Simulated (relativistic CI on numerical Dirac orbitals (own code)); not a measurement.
# Relativistic CI calculation, with input and output: Os⁶⁺

System: Os⁶⁺.
Method: Dirac-Coulomb-Breit CI, KLI orbitals optimised for each configuration, model QED (radiative potential, 1s self-energy scaled to tabulated hydrogen-like ionisation energies), one configuration in a parametric crystal field (relativistic CI on numerical Dirac orbitals, in-house).

The input:
```
atom Os  Z=76  charge=6  electrons=70
nucleus A=192  rms_radius_fm=5.4126
hamiltonian dirac-coulomb  breit=on  qed=on  c_scale=1
orbitals kli  potential=per-configuration
slater_scale 1
correlation none
mixing on
configurations
  [Xe] 4f14 5d2
end
crystal_field Oh 10Dq=57950
```

Hardware: 1 CPU thread, shared host.

The program writes its results to a structured record and prints no log; tables and figures of this report are taken from that record.

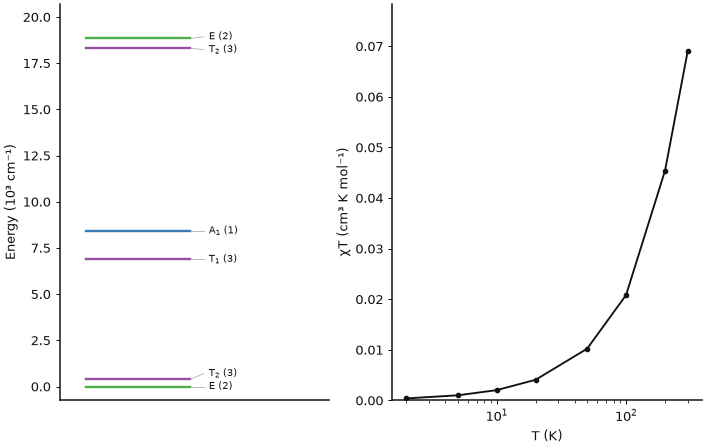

**Figure 1.** Os⁶⁺ (5d²) in a field of Oh symmetry with 10Dq = 57,950 cm⁻¹. Labels give the double-group representation and, in brackets, the degeneracy; the lowest 6 of 20 levels are drawn. One open-shell configuration in a parametric field without covalency; powder susceptibility by Van Vleck's formula. The ground level is E, a doublet, with total spin S = 0.97 (from expectation values). The next level lies at 387 cm⁻¹ (T₂). The field lowers the ground state by 36,900 cm⁻¹ against the free ion. χT is close to 0 cm³ K mol⁻¹ at 2 K, 0.0102 at 50 K and 0.0691 at 300 K, an effective moment of 0.74 μB at room temperature.

Key numbers:

- outcome: converged
- levels computed: 20
